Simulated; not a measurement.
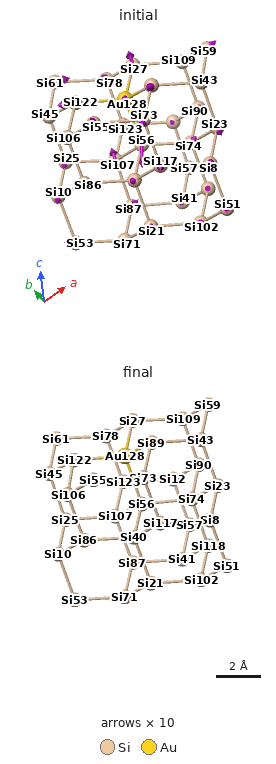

The structure of a defect cell of composition Si$_{127}$Au (cell charge +2) before (top) and after (bottom) a relaxation, at one scale. The purple arrows give the displacements, 10 times their true length.

Style: ball-and-stick. Shown: the atoms within 5.8 Å of the atom that moves most (axes of the cell of the calculation), slightly off an axis.

The atoms of the start lie slightly off their symmetric places, so part of the fall in energy undoes that.

These are results of DFT, PBEsol, PAW, plane waves, not measurements. Set-up: plane-wave cutoff 420 eV; k-point mesh 1 × 1 × 1; mesh shifted by (0.25, 0.25, 0.25); collinear spin; atoms relaxed in a fixed cell; force threshold 0.03 eV/Å; at most 80 steps.

Q: What changed between the two?

A: The atom that moves furthest is Si56 (0.11 Å roughly along [0 1 −3]). By element the largest moves are Si 0.11 Å, Au 0.03 Å. The lattice vectors keep their values. Among the contacts that change: Si56–Au128 2.319 → 2.438 Å, Si61–Si78 2.443 → 2.349 Å, Si122–Au128 2.353 → 2.437 Å, Si27–Au128 2.336 → 2.415 Å. Among the angles between lasting bonds that change: Si40–Si56–Si107 107.3° → 112.1°, Si56–Si107–Si87 111.1° → 106.3°, Si74–Si56–Au128 110.4° → 106.2°. Over 4 geometry steps the energy falls by 1.335 eV per cell of the calculation. Largest force component: 1 eV/Å at the start, 0.013 eV/Å at the end.

Limits of the set-up: the cell is charged, on a uniform background, and energies carry no finite-size correction.

The PBEsol relaxation behind this (128 atoms in its input) took 22 s of wall time on one NVIDIA GB300 GPU, with 8 threads of Arm Neoverse V2. The command was `dft run in.yaml --threads 8 --pin off --max-ram 118750MiB --runs-dir r --events-out ev --progress --plain --backend cuda --devices 0,`. The host was shared, and the program was a development build.
